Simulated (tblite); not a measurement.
**Geometry relaxation of CH$_{10}$OSSi$_{3}$**

- system: CH$_{10}$OSSi$_{3}$
- method: GFN2-xTB geometry optimisation, gas phase (tblite 0.8.0)

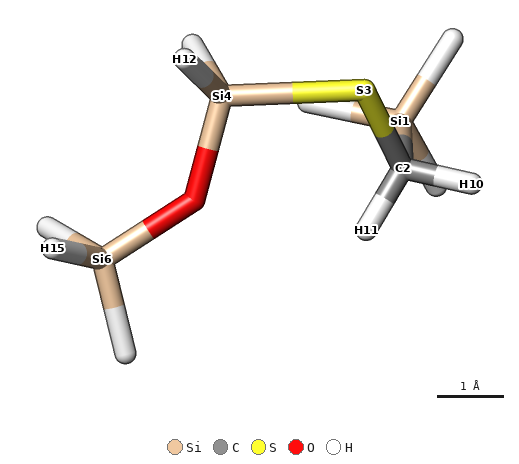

*The input geometry (stick view, seen at a tilt; atoms are numbered from 1 in the order of the input).*

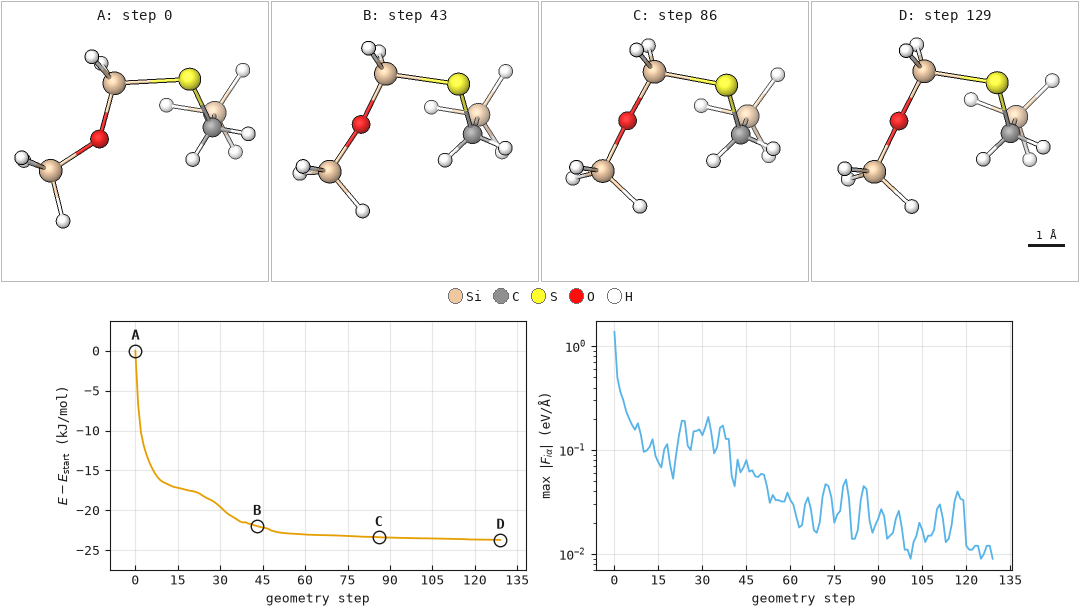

*Frames of the relaxation (ball-and-stick view, seen at a tilt) above the curves, on which the letters mark them (steps are counted from 0).*

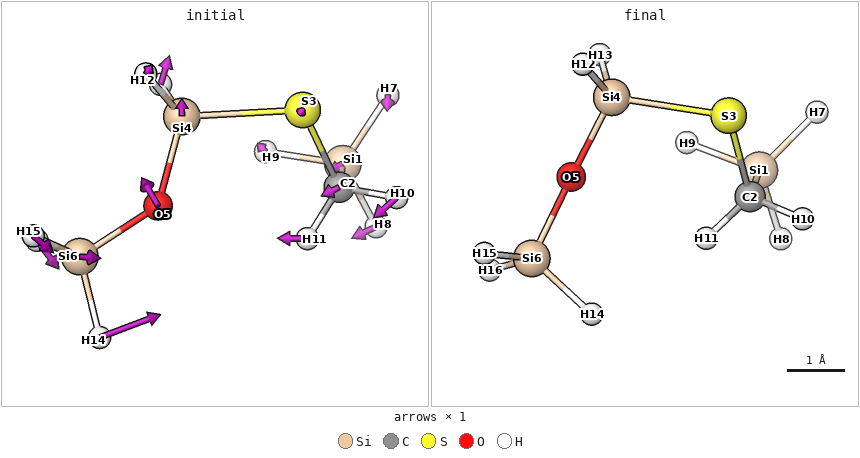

*Before (left) and after (right) the relaxation, at one scale (ball-and-stick view, seen at a tilt). The pink arrows give the displacements, at true length.*

The atom that moves furthest after the best rigid fit is H14 (1.18 Å). By element the largest moves are H 1.18 Å, O 0.71 Å, Si 0.43 Å, C 0.39 Å, S 0.18 Å. Among the contacts that change: Si1–C2 1.848 → 1.901 Å, Si4–H12 1.490 → 1.451 Å, O5–Si6 1.659 → 1.623 Å, Si4–O5 1.645 → 1.614 Å. Among the angles that change: Si4–O5–Si6 137.8° → 162.4°, O5–Si4–H13 110.8° → 104.1°, H12–Si4–H13 110.6° → 116.3°. Over 129 geometry steps the energy falls by 23.7 kJ/mol. Largest force component: 1.4 eV/Å at the start, 0.009 eV/Å at the end. (Atoms are counted from 1 in the order of the input.)

The input that produced these results follows, with the program's output.

### Input file
```
{"job": {"kind": "relax", "xc": "GFN2-xTB", "basis": "xTB"}, "charge": 0, "multiplicity": 1}
Si     2.494000     0.143300    -1.010300
C      1.678100    -1.114700     0.069700
S      1.332400    -0.475000     1.742500
Si    -0.480300     0.685000     1.526000
O     -1.499400    -0.163700     0.552000
Si    -3.046700    -0.020900    -0.030200
H      3.752300     0.664500    -0.428900
H      2.809600    -0.445000    -2.329100
H      1.577300     1.292400    -1.249000
H      2.361200    -1.967100     0.211100
H      0.767900    -1.520700    -0.376200
H     -1.097400     0.866600     2.870000
H     -0.149800     1.983200     0.929800
H     -3.328800    -1.150800    -0.944500
H     -3.998800    -0.027300     1.108800
H     -3.179400     1.259100    -0.754000
```

The first line tells a small driver script what to run in tblite; the rest is the geometry in Å.

Command:
```bash
OMP_NUM_THREADS=1 python <driver script> task.json out
```

### What the program printed
```
step      E/eV     max force
  0    -540.54644    1.809
  1    -540.61664    0.639
  2    -540.65288    0.421
  3    -540.66999    0.331
  4    -540.68210    0.300
  5    -540.69179    0.256
  6    -540.69946    0.221
  7    -540.70619    0.183
  8    -540.71136    0.191
  9    -540.71507    0.163
 10    -540.71739    0.109
 11    -540.71913    0.148
 12    -540.72095    0.127
 13    -540.72256    0.136
 14    -540.72369    0.105
 15    -540.72449    0.090
 16    -540.72528    0.091
 17    -540.72626    0.106
 18    -540.72732    0.118
 19    -540.72812    0.078
 20    -540.72872    0.066
 21    -540.72947    0.102
 22    -540.73074    0.155
 23    -540.73271    0.199
 24    -540.73511    0.208
 25    -540.73733    0.144
 26    -540.73908    0.113
 27    -540.74081    0.163
 28    -540.74316    0.154
 29    -540.74601    0.162
 30    -540.74921    0.143
 31    -540.75271    0.223
 32    -540.75618    0.244
 33    -540.75906    0.162
 34    -540.76134    0.107
 35    -540.76341    0.123
 36    -540.76576    0.195
 37    -540.76822    0.196
 38    -540.76949    0.142
 39    -540.76924    0.133
 40    -540.77108    0.064
 41    -540.77164    0.058
 42    -540.77318    0.081
 43    -540.77411    0.061
 44    -540.77524    0.083
 45    -540.77595    0.096
 46    -540.77675    0.078
 47    -540.77786    0.077
 48    -540.77992    0.072
 49    -540.78085    0.078
 50    -540.78197    0.080
 51    -540.78256    0.074
 52    -540.78311    0.061
 53    -540.78347    0.043
 54    -540.78377    0.041
 55    -540.78402    0.036
 56    -540.78423    0.041
 57    -540.78441    0.047
 58    -540.78461    0.040
 59    -540.78488    0.047
 60    -540.78519    0.045
 61    -540.78541    0.042
 62    -540.78557    0.031
 63    -540.78566    0.023
 64    -540.78576    0.025
 65    -540.78588    0.035
 66    -540.78601    0.039
 67    -540.78611    0.029
 68    -540.78617    0.017
 69    -540.78623    0.016
 70    -540.78630    0.026
 71    -540.78641    0.043
 72    -540.78659    0.054
 73    -540.78683    0.049
 74    -540.78703    0.037
 75    -540.78715    0.022
 76    -540.78723    0.028
 77    -540.78734    0.034
 78    -540.78754    0.047
 79    -540.78780    0.055
 80    -540.78798    0.037
 81    -540.78805    0.015
 82    -540.78808    0.014
 83    -540.78813    0.019
 84    -540.78824    0.038
 85    -540.78843    0.054
 86    -540.78868    0.053
 87    -540.78888    0.029
 88    -540.78899    0.020
 89    -540.78905    0.021
 90    -540.78914    0.030
 91    -540.78928    0.037
 92    -540.78943    0.029
 93    -540.78951    0.017
 94    -540.78956    0.017
 95    -540.78961    0.018
 96    -540.78969    0.025
 97    -540.78982    0.029
 98    -540.78994    0.021
 99    -540.79001    0.014
100    -540.79004    0.011
101    -540.79006    0.010
102    -540.79010    0.013
103    -540.79016    0.017
104    -540.79024    0.021
105    -540.79031    0.019
106    -540.79035    0.016
107    -540.79038    0.015
108    -540.79042    0.015
109    -540.79048    0.022
110    -540.79058    0.032
111    -540.79069    0.033
112    -540.79080    0.022
113    -540.79088    0.016
114    -540.79093    0.019
115    -540.79102    0.023
116    -540.79117    0.034
117    -540.79141    0.041
118    -540.79161    0.035
119    -540.79163    0.034
120    -540.79176    0.013
121    -540.79177    0.011
122    -540.79182    0.011
123    -540.79187    0.013
124    -540.79195    0.015
125    -540.79199    0.012
126    -540.79202    0.012
127    -540.79204    0.012
128    -540.79206    0.012
129    -540.79209    0.010
```

### Trajectory as extended XYZ (Å, eV, eV/Å), 7 of the 130 frames kept, from step=0 to step=129
```
16
Properties=species:S:1:pos:R:3:forces:R:3 step=0 energy=-540.54644
Si    2.4940    0.1433   -1.0103    0.6180   1.3730  -1.0020
C     1.6781   -1.1147    0.0697   -0.1400  -1.0970   0.1880
S     1.3324   -0.4750    1.7425   -0.4730   0.1690   0.2200
Si   -0.4803    0.6850    1.5260   -0.2340  -0.3070   0.1190
O    -1.4994   -0.1637    0.5520   -0.3760   0.5330   0.0670
Si   -3.0467   -0.0209   -0.0302   -0.0310  -0.0400   0.1040
H     3.7523    0.6645   -0.4289   -0.3180  -0.1850  -0.0130
H     2.8096   -0.4450   -2.3291   -0.0850  -0.0350   0.2190
H     1.5773    1.2924   -1.2490    0.1860  -0.3020   0.1160
H     2.3612   -1.9671    0.2111   -0.2540   0.2140   0.1410
H     0.7679   -1.5207   -0.3762   -0.0470   0.1050   0.2080
H    -1.0974    0.8666    2.8700    0.3460  -0.2160  -0.5710
H    -0.1498    1.9832    0.9298   -0.0980  -0.1960  -0.0380
H    -3.3288   -1.1508   -0.9445    0.3660   0.2170   0.3190
H    -3.9988   -0.0273    1.1088    0.3750  -0.0200  -0.2380
H    -3.1794    1.2591   -0.7540    0.1690  -0.2120   0.1610
16
Properties=species:S:1:pos:R:3:forces:R:3 step=22 energy=-540.73074
Si    2.4806    0.1939   -1.0360   -0.0360  -0.0150   0.0200
C     1.6422   -1.1199    0.0539   -0.0580  -0.0420   0.1380
S     1.2763   -0.5143    1.7555   -0.0210   0.0010  -0.1320
Si   -0.4639    0.6917    1.5147   -0.0040  -0.0250   0.0340
O    -1.5197   -0.0610    0.5451   -0.0020   0.0220   0.0050
Si   -3.0396   -0.0045   -0.0368   -0.0030  -0.0150   0.0070
H     3.7039    0.6507   -0.3785   -0.0290  -0.0060  -0.0050
H     2.7766   -0.4672   -2.3085    0.0180   0.0080  -0.0320
H     1.5648    1.3164   -1.2572    0.0130  -0.0210   0.0120
H     2.2997   -1.9737    0.2196   -0.0410   0.0420  -0.0480
H     0.7064   -1.4926   -0.3621    0.0470   0.0570   0.0170
H    -1.0103    0.7895    2.8566    0.0160   0.0270  -0.0150
H    -0.1646    1.9639    0.8717    0.0440   0.0180   0.0330
H    -3.1030   -1.1894   -0.8823    0.0130  -0.0030  -0.0020
H    -3.9602   -0.0271    1.0965    0.0080  -0.0450   0.0120
H    -3.1968    1.2523   -0.7646    0.0340  -0.0040  -0.0420
16
Properties=species:S:1:pos:R:3:forces:R:3 step=43 energy=-540.77411
Si    2.3022    0.1748   -1.0178    0.0230   0.0210  -0.0220
C     1.3432   -1.1245   -0.0134   -0.0020   0.0210   0.0180
S     1.2083   -0.6217    1.7461   -0.0460   0.0130  -0.0090
Si   -0.3096    0.8782    1.6497    0.0220  -0.0270   0.0230
O    -1.4504    0.3841    0.6208   -0.0290   0.0060  -0.0040
Si   -2.8091   -0.1220   -0.1119    0.0610  -0.0070   0.0000
H     3.4656    0.5800   -0.2301    0.0000   0.0060  -0.0370
H     2.7110   -0.4230   -2.2911   -0.0200  -0.0250   0.0100
H     1.4237    1.3209   -1.2729    0.0270  -0.0220   0.0050
H     1.8532   -2.0860    0.0114   -0.0310   0.0310  -0.0200
H     0.3293   -1.2777   -0.3783    0.0450  -0.0360  -0.0130
H    -0.8239    0.9453    3.0042   -0.0370   0.0150  -0.0120
H     0.1963    2.1226    1.0839   -0.0160  -0.0260   0.0300
H    -2.4712   -1.3620   -0.8129    0.0260   0.0340   0.0200
H    -3.8100   -0.3387    0.9253   -0.0230  -0.0070   0.0310
H    -3.1660    0.9585   -1.0253    0.0000   0.0040  -0.0190
16
Properties=species:S:1:pos:R:3:forces:R:3 step=64 energy=-540.78576
Si    2.2694    0.1730   -1.0328    0.0040  -0.0140   0.0050
C     1.2807   -1.1054   -0.0282   -0.0070  -0.0140  -0.0050
S     1.1175   -0.6688    1.7455    0.0120   0.0010  -0.0040
Si   -0.3135    0.9125    1.7025   -0.0060   0.0130  -0.0040
O    -1.4797    0.5567    0.6448   -0.0020   0.0070  -0.0190
Si   -2.7338   -0.1378   -0.1176    0.0120   0.0150   0.0090
H     3.4522    0.5620   -0.2683    0.0090  -0.0020  -0.0060
H     2.6439   -0.4786   -2.2903   -0.0040   0.0100  -0.0080
H     1.4274    1.3403   -1.3032   -0.0010  -0.0070   0.0060
H     1.7747   -2.0751   -0.0219    0.0120   0.0060  -0.0040
H     0.2762   -1.2462   -0.4217   -0.0080   0.0040   0.0140
H    -0.8541    0.9554    3.0478   -0.0060   0.0010  -0.0010
H     0.2731    2.1436    1.1913   -0.0170  -0.0120   0.0130
H    -2.2465   -1.3655   -0.7475   -0.0010  -0.0020   0.0040
H    -3.7538   -0.4178    0.8881   -0.0010  -0.0020  -0.0040
H    -3.1415    0.8606   -1.1009    0.0030  -0.0050   0.0030
16
Properties=species:S:1:pos:R:3:forces:R:3 step=86 energy=-540.78868
Si    2.2672    0.1597   -1.0456   -0.0120   0.0120  -0.0030
C     1.2912   -1.1082   -0.0177    0.0000   0.0020   0.0140
S     1.1411   -0.6273    1.7462    0.0310  -0.0270   0.0040
Si   -0.3269    0.9185    1.7059   -0.0330   0.0420   0.0000
O    -1.4467    0.5827    0.5913   -0.0050  -0.0090  -0.0070
Si   -2.7150   -0.1304   -0.1296   -0.0060  -0.0090   0.0120
H     3.4902    0.5069   -0.3242    0.0000  -0.0090  -0.0170
H     2.5682   -0.4682   -2.3357   -0.0050   0.0080   0.0180
H     1.4347    1.3477   -1.2452    0.0070   0.0040  -0.0030
H     1.7931   -2.0732    0.0068   -0.0010  -0.0050   0.0000
H     0.2832   -1.2619   -0.3958   -0.0030   0.0000  -0.0090
H    -0.9127    0.8946    3.0340   -0.0010   0.0050  -0.0090
H     0.2290    2.1901    1.2645   -0.0010  -0.0230   0.0050
H    -2.2383   -1.3768   -0.7305    0.0000   0.0020   0.0020
H    -3.7245   -0.3862    0.8942    0.0100   0.0020  -0.0070
H    -3.1415    0.8408   -1.1309    0.0160   0.0040   0.0010
16
Properties=species:S:1:pos:R:3:forces:R:3 step=108 energy=-540.79042
Si    2.2468    0.1631   -1.0504    0.0090   0.0040   0.0040
C     1.2884   -1.0974    0.0027   -0.0020  -0.0030  -0.0030
S     1.1612   -0.6074    1.7655   -0.0060   0.0060  -0.0060
Si   -0.3323    0.9174    1.7153   -0.0010  -0.0010   0.0020
O    -1.4145    0.5706    0.5673   -0.0030  -0.0030   0.0100
Si   -2.6892   -0.1399   -0.1444    0.0000   0.0050  -0.0090
H     3.5164    0.4544   -0.3870   -0.0010  -0.0020  -0.0120
H     2.4619   -0.4521   -2.3634   -0.0030   0.0050   0.0100
H     1.4507    1.3836   -1.1922    0.0000  -0.0050   0.0040
H     1.7893   -2.0633    0.0237    0.0000   0.0010   0.0000
H     0.2757   -1.2508   -0.3628   -0.0020  -0.0070   0.0020
H    -0.9611    0.8778    3.0231    0.0150   0.0020  -0.0030
H     0.2230    2.1957    1.2961   -0.0080   0.0000   0.0040
H    -2.2266   -1.4021   -0.7224    0.0000   0.0000   0.0030
H    -3.7061   -0.3655    0.8783   -0.0010   0.0000  -0.0020
H    -3.0910    0.8247   -1.1617    0.0010  -0.0020  -0.0050
16
Properties=species:S:1:pos:R:3:forces:R:3 step=129 energy=-540.79209
Si    2.2264    0.1648   -1.0592   -0.0020  -0.0050   0.0060
C     1.2961   -1.0908    0.0241   -0.0020   0.0000   0.0010
S     1.1896   -0.5724    1.7800    0.0030   0.0070   0.0000
Si   -0.3384    0.9192    1.7388    0.0000  -0.0070   0.0020
O    -1.4258    0.5398    0.6074    0.0040   0.0000   0.0000
Si   -2.6707   -0.1499   -0.1725    0.0030   0.0020  -0.0030
H     3.5588    0.3756   -0.4974   -0.0020  -0.0010   0.0020
H     2.3037   -0.4096   -2.4050    0.0030  -0.0010  -0.0030
H     1.4783    1.4221   -1.0901   -0.0020   0.0070  -0.0060
H     1.8077   -2.0507    0.0528   -0.0010   0.0000  -0.0020
H     0.2799   -1.2608   -0.3236   -0.0010  -0.0010  -0.0010
H    -0.9480    0.8730    3.0552    0.0020  -0.0030  -0.0030
H     0.1818    2.2103    1.3132   -0.0020   0.0000   0.0020
H    -2.2097   -1.4350   -0.6999    0.0010   0.0040   0.0040
H    -3.7483   -0.3285    0.7950   -0.0090   0.0000   0.0040
H    -2.9889    0.8019   -1.2312    0.0050  -0.0030  -0.0020
```

### Key numbers

- outcome: converged
- total energy: −540.7921 eV
- hardware: 1 CPU thread, shared host
- wall time: 1.1 s
- peak memory: 0.18 GiB

Hardware: one thread of Arm Neoverse V1. The machine was shared with other jobs.
